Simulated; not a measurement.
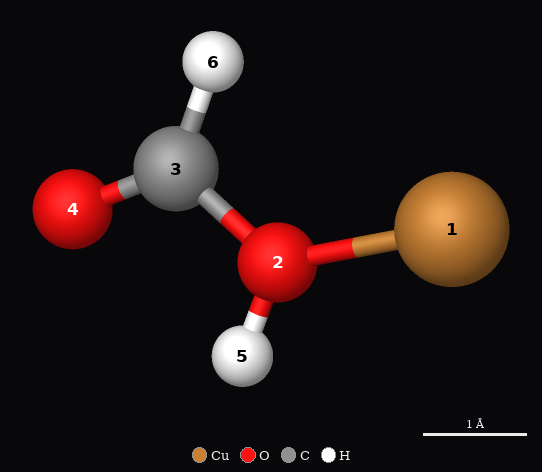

The view is orthographic, and the bar gives the scale. The species has charge +1 and is a spin singlet. The geometry was computed by an optimisation with PBE-D4/def2-SVP. No frequency run is at hand to confirm it as a minimum.

Write Cartesian coordinates in Å in the frame of the picture: x to the right, y up, z towards the viewer, origin at the mean of the atomic positions.

```xyz
6
CH2CuO2
Cu   2.08  -0.14   1.04
O    0.38  -0.47   0.18
C   -0.61   0.45  -0.31
O   -1.62   0.05  -0.78
H    0.03  -1.38   0.02
H   -0.25   1.49  -0.15
```

The run behind this (6 atoms in its input) took 7.5 s of wall time on 4 threads (processor not recorded). The program was a development build.
